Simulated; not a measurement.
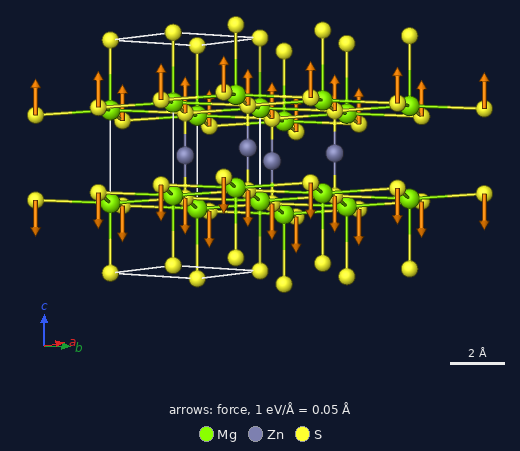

Starting geometry of a crystal of Mg₂ZnS₃ (a generated structure, set up in P4/mmm) (coarse preliminary run) with the computed forces as orange arrows. The picture is a ball-and-stick view of the cell of the calculation, repeated 2 × 2 × 1 with one cell outlined, seen from a free direction.

All numbers below come from DFT PBE, scalar-relativistic, plane waves, PAW. Set-up: plane-wave cutoff 420 eV; k-point mesh 4 × 4 × 2; occupations gaussian; smearing width 0.1 eV; no spin polarisation; cell and atoms relaxed; force threshold 0.04 eV/Å; at most 70 steps.

> What follows when this structure is relaxed?

It isn't relaxed: the largest force vector, on S atoms, is 27.83 eV/Å. The final displacements follow the starting forces only in part (cosine between the two patterns 0.36). Over 9 accepted moves (11 points after the start) the energy falls by 11.818 eV per cell of the calculation. Largest force component: 28 eV/Å at the start, 0.0049 eV/Å at the end. Pressure: 29.84 GPa at the start and 0.06 GPa at the end. The SCF was repeated twice at an unchanged geometry on a basis and grid sized afresh for the cell, which shifted the energy by 16.0 meV per cell of the calculation at most. The largest moves relative to the cell, 0.87 Å, are those of Mg atoms. By element the largest moves are Mg 0.87 Å, S 0.27 Å. Zn stays in place. The drawn cell changes as follows: a = b 4.021 → 3.573 Å (−11.1 %), c 8.781 → 10.553 Å (+20.2 %); the volume changes by −5.1 %. Among the contacts that change: S–Zn 1.602 → 2.194 Å, Mg–S 2.639 → 2.306 Å, Mg–S 2.847 → 2.643 Å. Bond angles that change, for instance: S–Mg–S 174.0° → 145.8°, Mg–S–Mg 174.0° → 145.8°, S–Mg–S 93.0° → 107.1°. The space group stays P4/mmm (No. 123). Cost: 26 s on 1 thread of Intel(R) Xeon(R) 6975P-C (Granite Rapids) (shared host), peak memory 0.44 GiB.

Limits of the set-up: the k-point mesh may be coarse for a cell with partly filled bands.
